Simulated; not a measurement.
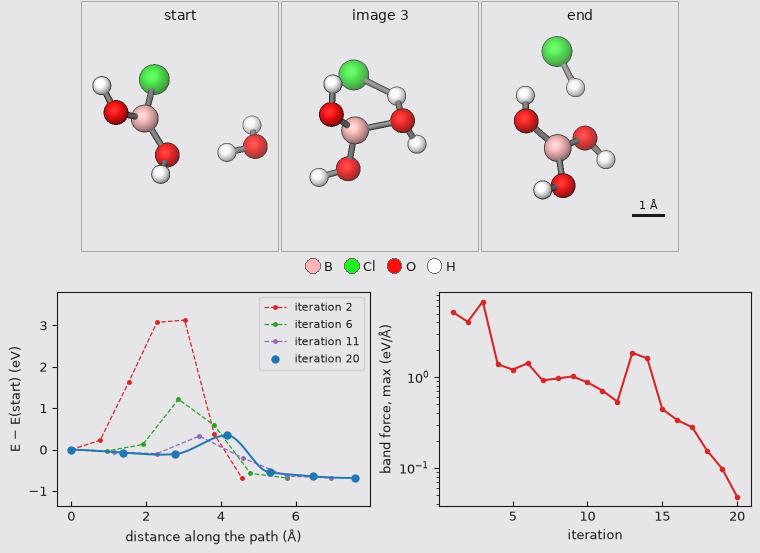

A search for the minimum-energy path of BH4O3Cl by the nudged elastic band. Images are numbered from 0 (start) to 6 (end). The plot follows the band through its iterations. The picture is a ball-and-stick view, seen at a tilt.

Theory: RKS PBE0-D4/def2-SVP.

The input:
```yaml
crystal:
  periodic: [false, false, false]
  atoms:
    - {symbol: B, position_ang: [-0.521457, 0.014791, -0.912763]}
    - {symbol: Cl, position_ang: [0.971981, -0.756791, -1.461674]}
    - {symbol: O, position_ang: [-1.339601, 0.669218, -1.767361]}
    - {symbol: O, position_ang: [-0.824679, -0.074638, 0.404098]}
    - {symbol: H, position_ang: [2.162761, -0.620255, 1.773046]}
    - {symbol: O, position_ang: [1.514401, -0.117452, 2.269987]}
    - {symbol: H, position_ang: [-1.031915, 0.674746, -2.676474]}
    - {symbol: H, position_ang: [-1.641368, 0.382116, 0.628756]}
    - {symbol: H, position_ang: [0.709876, -0.171737, 1.742285]}
basis:
  gaussian: {orbitals: def2-SVP}
hamiltonian: {xc: pbe0, dispersion: d4}
neb:
  images: 5
  climbing: true
  max_iterations: 40
  initial_path: idpp
  final_atoms:
    - {symbol: B, position_ang: [-0.629060, 0.203303, 0.240801]}
    - {symbol: Cl, position_ang: [2.494671, -0.737562, -1.459750]}
    - {symbol: O, position_ang: [-0.688245, 0.406548, -1.098874]}
    - {symbol: O, position_ang: [-1.687839, 0.489494, 1.047681]}
    - {symbol: H, position_ang: [1.873723, -0.659076, -0.315710]}
    - {symbol: O, position_ang: [0.515997, -0.303363, 0.822635]}
    - {symbol: H, position_ang: [0.118188, 0.168563, -1.570039]}
    - {symbol: H, position_ang: [-2.437606, 0.836008, 0.558706]}
    - {symbol: H, position_ang: [0.440170, -0.403916, 1.774449]}
```

Launched with:
```bash
dft run in.yaml --threads 4 --pin off --events-out ev --progress --plain --max-ram 9574MiB
```

Question: Judge this run.

Answer: The run is converged, with reservations. The band converged in 20 iterations. The largest component of the band force went from 5.2 to 0.048 eV/Å. The climbing image converged on the top of the path. The largest force component is 0.24 eV/Å at the start and 0.20 eV/Å at the end; unless such forces sit on atoms held in place, that end is no minimum, and the barrier measured from it can be far off. The first iteration put the highest image at 5.30 eV. Relative to the start the highest point is image 3 at +0.35 eV and the end lies at −0.68 eV, but the profile dips to −0.11 eV at image 2 on the way, so an end point isn't at the bottom of its valley along this path.

Cost: 2.8 min on 4 threads of Arm Neoverse V1, on a shared host.
